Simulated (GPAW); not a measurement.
## Near-edge structure at the C K edge of ZnNi3C (Pm-3m)

Aim: the near-edge shape at the C K edge of ZnNi3C (Pm-3m), and what the core hole does to it.

Main program and level: GPAW 26.7.0; X-ray absorption from dipole matrix elements to empty bands, plane-wave PAW LDA.

### Step 1. The starting structure

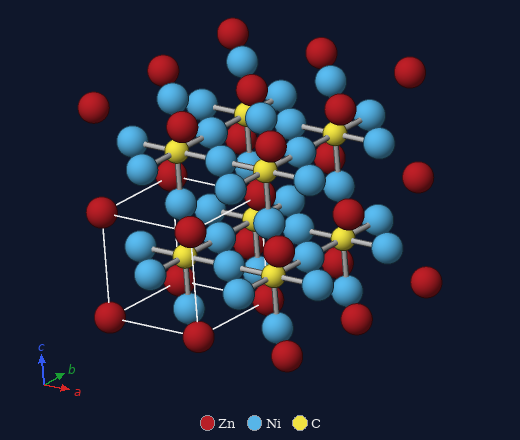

The starting structure, seen from a free direction (zinc red, nickel blue, carbon yellow). 2×2×2 cells are drawn. Some periodic images of atoms are drawn too.

Structure file:

```xyz
5
Lattice="3.7663 0.0000 0.0000 0.0000 3.7663 0.0000 0.0000 0.0000 3.7663" Properties=species:S:1:pos:R:3 pbc="T T T"
Zn    0.0000    0.0000    0.0000
Ni    1.8831    0.0000    1.8831
Ni    1.8831    1.8831    0.0000
Ni    0.0000    1.8831    1.8831
C     1.8831    1.8831    1.8831
```

### Step 2. The field without a hole

The ground state comes first: it tells whether the system has a gap, which decides how the excited electron is treated.

File scf.py:

```python
import numpy as np
from ase import Atoms
from ase.parallel import parprint, paropen
from gpaw import GPAW, PW, FermiDirac, Mixer, MixerDif, setup_paths
from gpaw.test import gen
setup_paths.insert(0, '.')
gen('C', name='nch1s', xcname='LDA', corehole=(1, 0, 0), write_xml=True)
from gpaw.mpi import world
world.barrier()

atoms = Atoms('ZnNi3C',
    cell=[[3.766253, 0, 0],
     [0, 3.766253, 0],
     [0, 0, 3.766253]],
    scaled_positions=[[0, 0, 0],
     [0.5, 0, 0.5],
     [0.5, 0.5, 0],
     [0, 0.5, 0.5],
     [0.5, 0.5, 0.5]],
    magmoms=[0.0, 2.0, 2.0, 2.0, 0.0],
    pbc=True)
atoms.calc = calc = GPAW(legacy_gpaw=True, mode=PW(430), xc='LDA', setups={4: 'nch1s'},
    kpts={'size': (7, 7, 7), 'gamma': True}, occupations=FermiDirac(0.05),
    charge=0, mixer=MixerDif(0.05, 8, 50), maxiter=150,
    convergence={'density': 0.0001}, txt='scf.txt')
energy = atoms.get_potential_energy() + calc.get_reference_energy()
ef = calc.get_fermi_level()
out = dict(energy=energy, fermi=ef, forces=atoms.get_forces().tolist(), magmoms=atoms.get_magnetic_moments().tolist())
parprint(f'all-electron energy {energy:.4f} eV, Fermi level {ef:.4f} eV')
ev = np.array([[calc.get_eigenvalues(k, s) for k in range(len(calc.get_ibz_k_points()))] for s in range(calc.get_number_of_spins())])
out['homo'], out['lumo'], out['counts'] = ev[ev < ef].max(), ev[ev > ef].min(), sorted(set((ev < ef).sum((0, 2)).tolist()))
out['filled'] = (ev[:, 0] < ef).sum(1).tolist()
import json
with paropen('out.json', 'w') as f:
    json.dump(out, f)
```

On the command line:

```console
> OMP_NUM_THREADS=1 mpirun -n 4 gpaw python scf.py
```

Numbers of over 12 decimals in the logs are rounded to 6 here.

Log:

```text
Input parameters:
  convergence: {density: 0.0001}
  kpts: {gamma: True,
         size: (7, 7, 7)}
  maxiter: 150
  mixer: {backend: pulay,
          beta: 0.05,
          method: difference,
          nmaxold: 8,
          weight: 50}
  mode: {ecut: 430.0,
         name: pw}
  occupations: {fixmagmom: False,
                name: fermi-dirac,
                width: 0.05}
  setups: {4: nch1s}

Initialize ...

[... PAW data sets ...]

Reference energy: -173708.491860  # eV

Spin-polarized calculation.
Initial magnetic moment: 6.000000

[... convergence settings ...]
Symmetries present (total): 48
  [... symmetry matrices ...]

343 k-points: 7 x 7 x 7 Monkhorst-Pack grid
20 k-points in the irreducible part of the Brillouin zone
       k-points in crystal coordinates                weights
   0:     0.00000000    0.00000000    0.00000000          1/343
   1:     0.14285714    0.00000000    0.00000000          6/343
   2:     0.14285714    0.14285714    0.00000000         12/343
   3:     0.14285714    0.14285714    0.14285714          8/343
   4:     0.28571429    0.00000000    0.00000000          6/343
   5:     0.28571429    0.14285714    0.00000000         24/343
   6:     0.28571429    0.14285714    0.14285714         24/343
   7:     0.28571429    0.28571429    0.00000000         12/343
   8:     0.28571429    0.28571429    0.14285714         24/343
   9:     0.28571429    0.28571429    0.28571429          8/343
          ...
  19:     0.42857143    0.42857143    0.42857143          8/343

Wave functions: Plane wave expansion
  Cutoff energy: 430.000 eV
  Number of coefficients (min, max): 1045, 1092
  Pulay-stress correction: 0.000000 eV/Ang^3 (de/decut=0.000000)
  Using FFTW library
  Wavefunction extrapolation:
    Improved wavefunction reuse through dual PAW basis

Occupation numbers: Fermi-Dirac:
  width: 0.0500  # eV

Eigensolver
   Davidson(niter=2)

Densities:
  Coarse grid: 20*20*20 grid
  Fine grid: 40*40*40 grid
  Total Charge: 0.000000

Density mixing:
  Method: difference
  Backend: pulay
  Linear mixing parameter: 0.05
  old densities: 8
  Width of damping distribution: 1.1
  Damping of long wavelength oscillations: 50

[... Hamiltonian set-up ...]
Number of atoms: 5
Number of atomic orbitals: 49
Number of bands in calculation: 46
Number of valence electrons: 64
Bands to converge: occupied

... initialized

Initializing position-dependent things.

Density initialized from atomic densities
Creating initial wave functions:
  46 bands from LCAO basis set

Positions:
   0 Zn     0.000000    0.000000    0.000000    ( 0.0000,  0.0000,  0.0000)
   1 Ni     1.883126    0.000000    1.883126    ( 0.0000,  0.0000,  2.0000)
   2 Ni     1.883126    1.883126    0.000000    ( 0.0000,  0.0000,  2.0000)
   3 Ni     0.000000    1.883126    1.883126    ( 0.0000,  0.0000,  2.0000)
   4 C      1.883126    1.883126    1.883126    ( 0.0000,  0.0000,  0.0000)

Unit cell:
           periodic     x           y           z      points  spacing
  1. axis:    yes    3.766253    0.000000    0.000000    20     0.1883
  2. axis:    yes    0.000000    3.766253    0.000000    20     0.1883
  3. axis:    yes    0.000000    0.000000    3.766253    20     0.1883

  Lengths:   3.766253   3.766253   3.766253
  Angles:   90.000000  90.000000  90.000000

Effective grid spacing dv^(1/3) = 0.1883

iter:   1   -38.227168                   +6.0039
iter:   2   -38.675523   -0.56  -1.37    +3.1677
iter:   3   -37.564387   -0.97  -1.45    +1.2249
iter:   4   -37.683060   -1.95  -1.86    +0.9812
iter:   5   -37.704257   -3.04  -1.91    +0.6758
iter:   6   -37.682121c  -2.47  -1.90    +0.4585
iter:   7   -37.623333   -2.47  -2.10    +0.8272
iter:   8   -37.568411   -2.79  -2.40    -0.8152
iter:   9   -37.592518   -3.46  -2.95    +0.1880
iter:  10   -37.585114c  -3.76  -2.83    +0.0758
iter:  11   -37.586614c  -4.98  -3.38    +0.0393
iter:  12   -37.584812c  -4.56  -3.23    +0.0161
iter:  13   -37.584604c  -4.94  -3.54    -0.0059
iter:  14   -37.584279c  -5.17  -3.97    -0.0044
iter:  15   -37.584263c  -5.56  -4.23c   -0.0029
iter:  16   -37.584241c  -7.37  -4.63c   -0.0024
iter:  17   -37.584231c  -7.24  -5.03c   -0.0003
iter:  18   -37.584232c  -8.32c -5.08c   +0.0002

Converged after 18 iterations.

Dipole moment: (-0.000000, -0.000000, -0.000000) |e|*Ang

Total magnetic moment: (0.000000, 0.000000, 0.000175)
Local magnetic moments:
   0 Zn ( 0.000000,  0.000000, -0.000002)
   1 Ni ( 0.000000,  0.000000,  0.000067)
   2 Ni ( 0.000000,  0.000000,  0.000067)
   3 Ni ( 0.000000,  0.000000,  0.000067)
   4 C  ( 0.000000,  0.000000, -0.000006)

Energy contributions relative to reference atoms: (reference = -173708.491860)

Kinetic:        +23.451382
Potential:      -15.720323
External:        +0.000000
XC:             -45.388456
Entropy (-ST):   -0.032011
Local:           +0.089171
SIC:             +0.000000
--------------------------
Free energy:    -37.600237
Extrapolated:   -37.584232

Spin contamination: 0.000026 electrons
Showing only first 2 kpts
                      Up                     Down
 Kpt  Band  Eigenvalues  Occupancy  Eigenvalues  Occupancy
  0    30      7.16558    1.00000      7.16566    1.00000
  0    31      7.16558    1.00000      7.16566    1.00000
  0    32      7.49357    0.99985      7.49364    0.99985
  0    33     10.73500    0.00000     10.73505    0.00000

  1    30      7.30731    1.00000      7.30738    1.00000
  1    31      7.30731    1.00000      7.30738    1.00000
  1    32      7.41820    0.99997      7.41827    0.99997
  1    33     10.75322    0.00000     10.75326    0.00000

Fermi level: 7.93409

No gap
No difference between direct/indirect transitions

Forces in eV/Ang:
  0 Zn    0.00000    0.00000    0.00000
  1 Ni    0.00000    0.00000    0.00000
  2 Ni    0.00000    0.00000    0.00000
  3 Ni    0.00000    0.00000    0.00000
  4 C    -0.00000   -0.00000    0.00000
Scalar-relativistic atomic LDA calculation for C (Carbon, Z=6)
Core hole in 1s state (1s occupation: 2.0)
300 radial gridpoints.
|------------------------------------------------|
|------------------------------------------------|
[... the atom generator's iteration count ...]

Energy contributions:
-------------------------
Kinetic:      +37.233774
XC:            -4.729621
Potential:    -69.944456
-------------------------
Total:        -37.440303

state      eigenvalue         ekin         rmax
-----------------------------------------------
1s^2.0 :    -9.951671    15.733548        0.175
2s^2.0 :    -0.501207     1.649369        1.216
2p^2.0 :    -0.198967     1.233970        1.191
-----------------------------------------------
(units: Bohr and Hartree)

Generating PAW setup
Kinetic energy of the core from tauc = 31.481335
Cutoffs:
rc(s)=1.200
rc(p)=1.200
rc(d)=1.200
rc(vbar)=1.080
rc(comp)=1.200
rc(nct)=1.200

Kinetic energy of the core states: 31.467096
Charge: 0.0
Core electrons: 2.0
Valence electrons: 4.0
Pseudo-core charge: 0.032813
Shape function alpha=6.944
Pseudo-electron charge 4.032078
state    eigenvalue         norm
--------------------------------
2s(2) :    -0.501207     1.045313
*s    :     0.498793
2p(2) :    -0.198967     0.954320
*p    :     0.801033
*d    :     0.000000
--------------------------------

Diagonalizing with gridspacing h=0.050

state   all-electron     PAW
-------------------------------
2s:      -0.501207    -0.501829
2p:      -0.198967    -0.199729
*d:                    0.045938
*f:                    0.074849
-------------------------------
all-electron energy -173746.0761 eV, Fermi level 7.9341 eV
```

Elapsed: 14 s, on 4 MPI ranks of Arm Neoverse V2, shared host; peak memory 0.26 GiB.

The mesh shows no gap, so the system is treated as a metal and the core electron is put at the Fermi level (neutral cell).

### Step 3. Spectrum without a core hole, C atom 5

This cheap baseline ignores the attraction of the hole: it shows the absorber's empty states as they are in the ground state. The data set with a hole of occupation 0 only carries the core orbital.

The absorber has 6 Ni at 1.88 Å (octahedral, site symmetry m-3m).

File xas.py:

```python
import numpy as np
from ase import Atoms
from ase.parallel import parprint, paropen
from gpaw import GPAW, PW, FermiDirac, Mixer, MixerDif, setup_paths
from gpaw.test import gen
setup_paths.insert(0, '.')
gen('C', name='nch1s', xcname='LDA', corehole=(1, 0, 0), write_xml=True)
from gpaw.mpi import world
world.barrier()

atoms = Atoms('ZnNi3C',
    cell=[[3.766253, 0, 0],
     [0, 3.766253, 0],
     [0, 0, 3.766253]],
    scaled_positions=[[0, 0, 0],
     [0.5, 0, 0.5],
     [0.5, 0.5, 0],
     [0, 0.5, 0.5],
     [0.5, 0.5, 0.5]],
    magmoms=[0.0, 2.0, 2.0, 2.0, 0.0],
    pbc=True)
atoms.calc = calc = GPAW(legacy_gpaw=True, mode=PW(430), xc='LDA', setups={4: 'nch1s'},
    kpts={'size': (9, 9, 9), 'gamma': True}, occupations=FermiDirac(0.1),
    charge=0, mixer=MixerDif(0.05, 8, 50), maxiter=150,
    convergence={'density': 0.0001}, txt='scf.txt')
energy = atoms.get_potential_energy() + calc.get_reference_energy()
ef = calc.get_fermi_level()
out = dict(energy=energy, fermi=ef, forces=atoms.get_forces().tolist(), magmoms=atoms.get_magnetic_moments().tolist())
parprint(f'all-electron energy {energy:.4f} eV, Fermi level {ef:.4f} eV')
ev = np.array([[calc.get_eigenvalues(k, s) for k in range(len(calc.get_ibz_k_points()))] for s in range(calc.get_number_of_spins())])
out['homo'], out['lumo'], out['counts'] = ev[ev < ef].max(), ev[ev > ef].min(), sorted(set((ev < ef).sum((0, 2)).tolist()))
out['filled'] = (ev[:, 0] < ef).sum(1).tolist()

from ase.units import Ha
from gpaw.xas import dipole_matrix_elements
nb = int(calc.get_number_of_electrons() / 2) + 50
top = nb
nscf = calc.fixed_density(kpts={'size': (8, 8, 8), 'gamma': True},
    convergence={'eigenstates': 1.0}, txt='nscf.txt')
nscf.diagonalize_full_hamiltonian(nbands=nb)
cell = atoms.cell.array
ops = [cell.T @ U.T @ np.linalg.inv(cell.T) for U in nscf.wfs.kd.symmetry.op_scc]
E = np.arange(-25, 34, 0.1)
fwhm = np.interp(E, [4, 25], [0.9, 3.5])
Y, X, zero, highest = 0, 0, 1e9, 1e9
for spin in range(nscf.get_number_of_spins()):
    wfs = nscf.wfs
    A = dipole_matrix_elements(wfs.setups[4])
    eps = np.zeros((wfs.kd.nibzkpts, nb))
    d = np.zeros((3, A.shape[1], wfs.kd.nibzkpts, nb), complex)
    for kpt in wfs.kpt_u:
        if kpt.s == spin and 4 in kpt.P_ani:
            eps[kpt.k] = kpt.eps_n * Ha
            d[:, :, kpt.k] = (kpt.weight * wfs.nspins / 2) ** 0.5 * np.inner(A, kpt.P_ani[4])
    world.sum(eps)
    world.sum(d)
    T = np.einsum('amkn,bmkn->abkn', d, d.conj()).real
    T = sum(np.einsum('ai,ijkn,bj->abkn', R, T, R) for R in ops) / len(ops)
    empty = eps > ef
    zero, highest = min(zero, eps[empty].min()), min(highest, eps[:, top - 1].min())
    lines = [(eps, T, empty)] if spin == 0 else lines + [(eps, T, empty)]
for eps, T, empty in lines:
    f = np.einsum('aakn->akn', T).reshape(3, -1)
    x = eps.ravel() - zero
    w = np.interp(x, E, fwhm) / 2.35482
    g = np.exp(-0.5 * ((E[:, None] - x) / w) ** 2) / (w * (2 * np.pi) ** 0.5)
    Y = Y + (f * empty.ravel()) @ g.T
    X = X + (f * ~empty.ravel()) @ g.T
out.update(E=E.round(2).tolist(), xas=Y.tolist(), xes=X.tolist(), zero=zero, valid=highest - zero, nk=len(eps), nb=nb)
for i in range(0, len(E), 10):
    parprint(f'{E[i]:7.2f}', *(f'{v:10.3e}' for v in Y[:, i]))
import json
with paropen('out.json', 'w') as f:
    json.dump(out, f)
```

On the command line:

```console
> OMP_NUM_THREADS=1 mpirun -n 4 gpaw python xas.py
```

Log:

```text
Input parameters:
  convergence: {density: 0.0001}
  kpts: {gamma: True,
         size: (9, 9, 9)}
  maxiter: 150
  mixer: {backend: pulay,
          beta: 0.05,
          method: difference,
          nmaxold: 8,
          weight: 50}
  mode: {ecut: 430.0,
         name: pw}
  occupations: {fixmagmom: False,
                name: fermi-dirac,
                width: 0.1}
  setups: {4: nch1s}

Initialize ...

[...]
2s:      -0.501207    -0.501829
2p:      -0.198967    -0.199729
*d:                    0.045938
*f:                    0.074849
-------------------------------
all-electron energy -173746.0784 eV, Fermi level 7.9544 eV
 -25.00 2.391e-251 2.391e-251 2.391e-251
 -24.00 1.322e-241 1.322e-241 1.322e-241
 -23.00 4.665e-232 4.665e-232 4.665e-232
 -22.00 1.051e-222 1.051e-222 1.051e-222
[...]
32.00  3.545e-04  3.545e-04  3.545e-04
  33.00  3.215e-04  3.215e-04  3.215e-04
[key lines of the parts left out:]
Converged after 18 iterations.
Dipole moment: (0.000000, 0.000000, -0.000000) |e|*Ang
Free energy:    -37.649288
Fermi level: 7.95443
```

Elapsed: 80 s, on 4 MPI ranks; peak memory 0.44 GiB; 5.3 min of CPU time.

The C K spectrum, C atom 5, no core hole (energy from the lowest empty level; intensity scaled to a mean of 1 over the first 20 eV):

```csv
E (eV),intensity
-2.0,0.00
-0.5,0.12
1.0,1.31
2.5,1.02
4.0,1.88
5.5,0.81
7.0,0.74
8.5,1.32
10.0,1.05
11.5,0.41
13.0,0.46
14.5,0.60
16.0,1.14
17.5,1.59
19.0,0.95
20.5,0.63
22.0,0.64
23.5,0.63
25.0,0.61
26.5,0.54
28.0,0.49
29.5,0.56
31.0,0.62
```

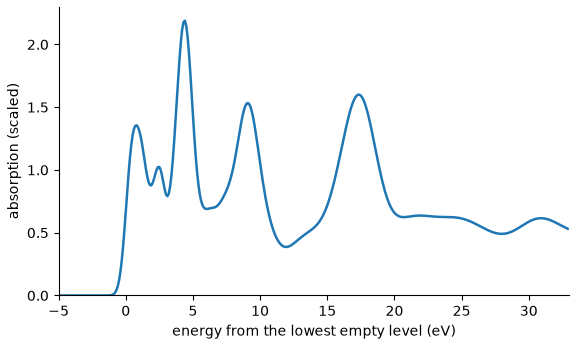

The C K edge, C atom 5, no core hole: main maxima at 4.4, 9.1 and 17.3 eV.

Main maxima below 24 eV (height): 0.8 eV (1.36), 2.4 eV (1.02), 4.4 eV (2.19), 9.1 eV (1.53) and 17.3 eV (1.60). A K edge sees empty p states; the first features are C p mixed into the empty d states of the Ni neighbours, and the broad ones above probably into the cations' higher empty bands.

The same matrix elements for filled bands give the C K emission of C atom 5 (ground-state approximation; energy from the lowest empty level, largest value 1):

```csv
E (eV),emission
-24.0,0.00
-22.5,0.00
-21.0,0.00
-19.5,0.00
-18.0,0.00
-16.5,0.00
-15.0,0.00
-13.5,0.00
-12.0,0.01
-10.5,0.00
-9.0,0.00
-7.5,0.49
-6.0,0.66
-4.5,0.80
-3.0,0.16
-1.5,0.08
0.0,0.21
1.5,0.00
3.0,0.00
```

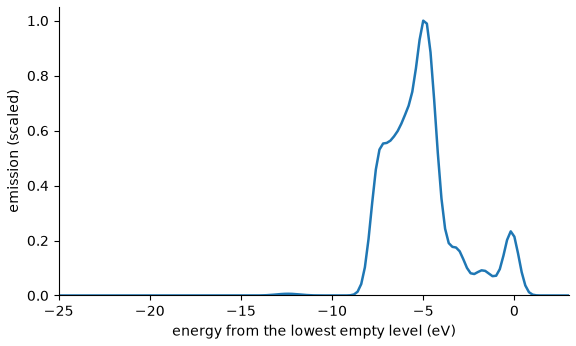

X-ray emission from the filled bands.

Emission maxima: -5.0 eV (1.00) and -0.2 eV (0.23).

### Step 4. Supercell without a hole, the energy reference

The photon energy needs a difference of total energies, so the cell and mesh of the coming hole run are first run without a hole.

scf.py: that of step 2 with these lines changed.

```diff
@@ -10,15 +10,30 @@
 
-atoms = Atoms('ZnNi3C',
-    cell=[[3.766253, 0, 0],
-     [0, 3.766253, 0],
-     [0, 0, 3.766253]],
+atoms = Atoms('Zn4Ni12C4',
+    cell=[[3.766253, 3.766253, 3.766253],
+     [-3.766253, 3.766253, -3.766253],
+     [-3.766253, -3.766253, 3.766253]],
     scaled_positions=[[0, 0, 0],
+     [0, 0.5, 0.5],
      [0.5, 0, 0.5],
      [0.5, 0.5, 0],
-     [0, 0.5, 0.5],
-     [0.5, 0.5, 0.5]],
-    magmoms=[0.0, 2.0, 2.0, 2.0, 0.0],
+     [0.25, 0.75, 0],
+     [0.25, 0.25, 0.5],
+     [0.75, 0.75, 0.5],
+     [0.75, 0.25, 0],
+     [0.25, 0, 0.75],
+     [0.25, 0.5, 0.25],
+     [0.75, 0, 0.25],
+     [0.75, 0.5, 0.75],
+     [0.5, 0.25, 0.25],
+     [0.5, 0.75, 0.75],
+     [0, 0.25, 0.75],
+     [0, 0.75, 0.25],
+     [0.5, 0, 0],
+     [0.5, 0.5, 0.5],
+     [0, 0, 0.5],
+     [0, 0.5, 0]],
+    magmoms=[0.0, 0.0, 0.0, 0.0, 2.0, 2.0, 2.0, 2.0, 2.0, 2.0, 2.0, 2.0, 2.0, 2.0, 2.0, 2.0, 0.0, 0.0, 0.0, 0.0],
     pbc=True)
-atoms.calc = calc = GPAW(legacy_gpaw=True, mode=PW(430), xc='LDA', setups={4: 'nch1s'},
-    kpts={'size': (7, 7, 7), 'gamma': True}, occupations=FermiDirac(0.05),
+atoms.calc = calc = GPAW(legacy_gpaw=True, mode=PW(430), xc='LDA', setups={16: 'nch1s'},
+    kpts={'size': (5, 5, 5), 'gamma': True}, occupations=FermiDirac(0.1),
     charge=0, mixer=MixerDif(0.05, 8, 50), maxiter=150,
```

On the command line:

```console
> OMP_NUM_THREADS=1 mpirun -n 4 gpaw python scf.py
```

Log:

```text
Input parameters:
  convergence: {density: 0.0001}
  kpts: {gamma: True,
         size: (5, 5, 5)}
  maxiter: 150
  mixer: {backend: pulay,
          beta: 0.05,
          method: difference,
          nmaxold: 8,
          weight: 50}
  mode: {ecut: 430.0,
         name: pw}
  occupations: {fixmagmom: False,
                name: fermi-dirac,
                width: 0.1}
  setups: {16: nch1s}

Initialize ...

[...]
2s(2) :    -0.501207     1.045313
*s    :     0.498793
2p(2) :    -0.198967     0.954320
*p    :     0.801033
*d    :     0.000000
--------------------------------

Diagonalizing with gridspacing h=0.050

state   all-electron     PAW
-------------------------------
2s:      -0.501207    -0.501829
2p:      -0.198967    -0.199729
*d:                    0.045938
*f:                    0.074849
-------------------------------
all-electron energy -694984.3312 eV, Fermi level 7.9565 eV
[key lines of the parts left out:]
Converged after 19 iterations.
Dipole moment: (0.000000, 0.000000, 0.000000) |e|*Ang
Free energy:   -150.606349
Fermi level: 7.95652
```

Run time: 5.6 min. Hardware: 4 MPI ranks; peak memory 0.75 GiB; 23 min of CPU time.

Reference energy: -694984.331 eV with the cores included.

(Part 1 of 3 ends here.)

[Banner, clock and machine lines of the logs are left out without a mark of their own.]

[Logs are printed without paths, hosts, clocks, repeated set-up lines and the standing remarks that a program may print on its own settings, such as how far it seeks lower states.]

[Hosts, paths, dates, database ids (printed as entryN), source tags and the programs' standing remarks are cut or masked in the printed files.]

[Lists of maxima count a maximum above −3 eV only where it reaches 4 % of the highest in the window and stands out from its surroundings by 2 % of it (1.5 % where it reaches 55 %); shoulders and weaker maxima are passed over, and of the rest the first, up to two pre-edge ones and the few strongest are named.]
